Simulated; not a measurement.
# BaSr2Ti3O9 (perovskite [001] superlattice) (P4mm): the gap up the ladder of methods, part 2 of 2

What gap does each level of theory give for BaSr2Ti3O9 (perovskite [001] superlattice) (P4mm), and in what time?

Density functionals, hybrids and G0W0, plane waves, PAW. Known limits of the many-body steps: finite bands, screening cutoff and k mesh; no spin-orbit coupling in G0W0.

So far. Step 3 (PBEsol+SOC on the 6×6×2 mesh): Over mesh and listed points the gap is 1.855 eV, from k = (0.500, 0.500, 0.500) to k = Γ. The least direct gap found is 2.224 eV, at k = Γ. PBEsol+SOC against PBEsol: 1.855 − 1.856 = −0.001 eV, with the same mesh, set of files (read in its fully relativistic form for the spin-orbit run) and cutoff, and both edges at the same k points.

The structure was built from a prototype and need not be the compound's stable phase.

## 5. G0W0@PBEsol, 6×6×2 mesh, 609 empty bands, screening to 130 eV, PAW set soft_1 files

G0W0 replaces the xc potential by a self-energy built once from the orbitals of the start. Levels are corrected in the window of bands that the input names, at points of the mesh.

This step: G0W0 on PBEsol, plane waves, PAW; PAW set soft_1.

input.yaml

```yaml
crystal:
  lattice:
    - [3.9123432176, 0.0, 0.0]
    - [0.0, 3.9123432176, 0.0]
    - [0.0, 0.0, 11.8381029905]
  atoms:
    - { symbol: Sr, position: [0.0, 0.0, 0.0869191166] }
    - { symbol: O, position: [0.5, 0.5, 0.0801360104] }
    - { symbol: Ti, position: [0.5, 0.5, 0.2527204528] }
    - { symbol: O, position: [0.5, 0.0, 0.244166961] }
    - { symbol: O, position: [0.0, 0.5, 0.244166961] }
    - { symbol: Sr, position: [0.0, 0.0, 0.4160386449] }
    - { symbol: O, position: [0.5, 0.5, 0.4094797844] }
    - { symbol: Ti, position: [0.5, 0.5, 0.5819432431] }
    - { symbol: O, position: [0.5, 0.0, 0.5715622087] }
    - { symbol: O, position: [0.0, 0.5, 0.5715622087] }
    - { symbol: Ba, position: [0.0, 0.0, 0.74974787] }
    - { symbol: O, position: [0.5, 0.5, 0.7421089578] }
    - { symbol: Ti, position: [0.5, 0.5, 0.9241821691] }
    - { symbol: O, position: [0.5, 0.0, 0.9174443591] }
    - { symbol: O, position: [0.0, 0.5, 0.9174443591] }
kpoints:
  mp_grid: { grid: [6, 6, 2] }
hamiltonian:
  xc: pbesol
  pseudopotentials: { kind: paw, paw: { folder: soft_1 }, xc_functional: pbe }
scf:
  occupations: { method: fixed }
gw:
  n_empty_bands: 609
  ecut_chi: 130.0
  qp_bands: [v4, c4]
  qp_kpoints: band_edges
  screening: { model: contour_deformation }
```

Command:

```
$ dft run input.yaml --threads 3 --pin off --max-ram 92160MiB --backend cuda --events-out ev --progress --plain --runs-dir out --devices 1 --max-vram 13GiB
```

Numbers of over 12 decimals in the logs are rounded to 6 here.

The log of the run:

```text
GPUs: using 1 of 1 available (devices: 1).
[...]
GPU FFT provider: cuFFT
GPU libraries: cuBLAS 13.8.2, cuFFT 12.4.0, cuSOLVER 12.3.4
Crystal: 15 atoms, lattice volume = 181.199 Å³
Basis set: ecut = 420 eV, 3567 PW (Γ)
Bands: 75, of which v1, the nominal top of the filled ones, is band 60 counted from 1 (59 counted from 0)
Symmetry: 8 space group operations
[...]
k-points: 20 of 72
[...]
0    64     12.1872   -13.0448    -6.0988   -20.4153  0.7431    13.4891    13.4590  root
[...]
19    61     14.0704   -14.6345    -7.2353   -23.1861  0.6932    15.4456    15.3867  root
    19    62     14.0704   -14.6345    -7.2353   -23.1861  0.6932    15.4456    15.3867  root
    19    63     14.0955   -14.7500    -7.2037   -23.2816  0.6936    15.4832    15.4234  root
    19    64     14.0955   -14.7500    -7.2037   -23.2816  0.6936    15.4832    15.4234  root
[key lines of the parts left out:]
SCF converged after 12 iterations
Free energy (F): -25342.166740 eV
Fermi energy:    10.126543 eV
```

Run time: 3.5 min. Hardware: 1 × NVIDIA H100 80GB HBM3 (shared by 6 runs) with 3 threads of AMD EPYC 7R13 (Zen 3), shared host; peak memory 3.5 GiB; 6.1 min of CPU time.

Numbers from this step:

```yaml
bands_summed: 669
rpa_eps_infinity_on_this_mesh_eigenvalues: 5.782, 6.125, 6.125
plane_waves_in_the_screening_matrix: 619
g0w0_gap_over_the_corrected_points: 3.530 eV
k_of_the_valence_top: -0.5, -0.5, -0.5
k_of_the_conduction_bottom: 0, 0, 0
starting_gap_on_the_mesh: 1.856 eV
z_at_the_valence_top: 0.7225
z_at_the_conduction_bottom: 0.7445
least_direct_g0w0_gap_over_the_corrected_points: 3.899 eV
```

Over 17 of 20 irreducible mesh points the G0W0 gap is 3.530 eV, from k = (-0.500, -0.500, -0.500) to k = Γ. The PBEsol gap of this run on the mesh is 1.856 eV. The two states that bound the G0W0 gap lie that far apart at the start, so the correction of the gap is 3.530 − 1.856 = +1.674 eV.

## 6. The ladder

Each gap is the least one over the points named; times are wall times on shared hosts, not benchmarks. A G0W0 time includes the run's own self-consistent start. Runs with listed points see these and the mesh alone, so an edge that moves elsewhere is missed. Rows marked * are further runs, not shown as steps, whose inputs differ from the G0W0 step on the same start in the columns given; solver thresholds can differ too. Symmetry makes (0.500, 0.500, 0.500) and (-0.500, -0.500, -0.500) one point.

```
       level   mesh       files, cutoff  bands summed, screening                            points  gap (eV)               valence top  conduction bottom  least direct gap (eV)     time
      PBEsol  6×6×2  soft_1 PAW, 420 eV                        -                     mesh and path     1.856     (0.500, 0.500, 0.500)                  Γ                  2.257    9.9 s
  PBEsol+SOC  6×6×2  soft_1 PAW, 420 eV                        -            mesh and listed points     1.855     (0.500, 0.500, 0.500)                  Γ                  2.224     10 s
       HSE06  4×4×2  soft_1 PAW, 420 eV                        -            mesh and listed points     3.352     (0.500, 0.500, 0.500)                  Γ                  3.762     36 s
G0W0@PBEsol*  6×6×2  soft_1 PAW, 420 eV               214, 52 eV  17 of 20 irreducible mesh points     3.737  (-0.500, -0.500, -0.500)                  Γ                  4.067     55 s
 G0W0@PBEsol  6×6×2  soft_1 PAW, 420 eV              669, 130 eV  17 of 20 irreducible mesh points     3.530  (-0.500, -0.500, -0.500)                  Γ                  3.899  3.5 min
```

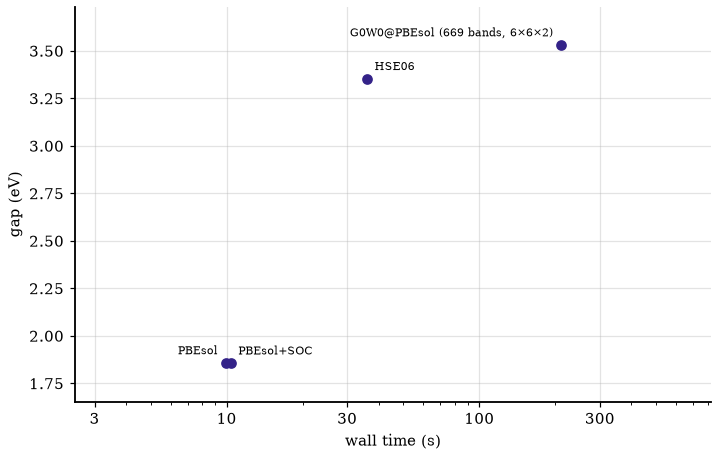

Gap against wall time for the runs shown as steps.

## 7. What came out

```
PBEsol, over mesh and path                                            : 1.856 eV
PBEsol+SOC, over mesh and listed points                               : 1.855 eV
HSE06, over mesh and listed points                                    : 3.352 eV
G0W0@PBEsol (669 bands, 6×6×2), over 17 of 20 irreducible mesh points : 3.530 eV
known limits                                                          : finite bands, screening cutoff and k mesh; no spin-orbit coupling in G0W0
```

**Reading.** The rows run from 1.855 eV (PBEsol+SOC) to 3.737 eV (G0W0@PBEsol (214 bands, 6×6×2)). They differ in mesh, bands and screening cutoff of G0W0 and the points over which the gap was sought as well as in level, so only pairs that share these are like for like. PBEsol+SOC against PBEsol: 1.855 − 1.856 = −0.001 eV, with the same mesh, set of files (read in its fully relativistic form for the spin-orbit run) and cutoff, and both edges at the same k points. The spin-orbit run sees mesh and listed points alone, so its gap is an upper bound: the coupling can move an edge off these points, the more so as this crystal has no centre of inversion, and the change over the zone, its sign included where it is small, is not known. G0W0@PBEsol (669 bands, 6×6×2) moves the gap of its own start on the mesh by 3.530 − 1.856 = +1.674 eV, between the same two levels. Both edges that PBEsol shows over mesh and path lie at k points where levels were corrected. Levels at other points were not corrected, so a lower G0W0 gap elsewhere in the zone is not ruled out. What spin-orbit coupling does to the G0W0 levels was not computed, so no sum with the G0W0 gap is formed. For G0W0@PBEsol: from 214 bands and 52 eV to 669 bands and 130 eV the gap moves by 3.530 − 3.737 = −0.207 eV; bands and screening cutoff rise together, so their parts are not told apart. Two runs can't test a law of convergence, so the limit is not known. The G0W0 runs are scalar-relativistic. No pair of G0W0 runs that differ in the mesh alone is shown (6×6×2 is a supercell whose nearest images lie 23 Å apart), so the error from the mesh is not known here. G0W0 is shown with one set of atomic data (soft_1 PAW), so the error from the files is not known here.

[Paths, hosts, dates, memory and timing lines, banners, echoed tables and standing remarks are left out of the program output.]

[Logs are printed without paths, hosts, clocks, repeated set-up lines and the standing remarks that a program may print on its own settings, such as how far it seeks lower states.]

[Runs of the session that timed out or met a known fault of the program may be left out.]

[Cells called generated may have been cut or substituted from an entry of the Crystallography Open Database or the Materials Project.]

[Hosts, paths, dates, database ids (printed as entryN), source tags and the programs' standing remarks are cut or masked in the printed files.]

[Where an RPA ε∞ is given, it is that of the G0W0 mesh and is not shown converged in it. Names of k-points follow the symmetry that the program found, which can be lower than the space group named. Band edges on a path are those of the sampled points; other points can move an edge, and change direct to indirect where valleys lie close.]

[Hybrid gaps are those of their k-mesh and are not shown converged in it.]
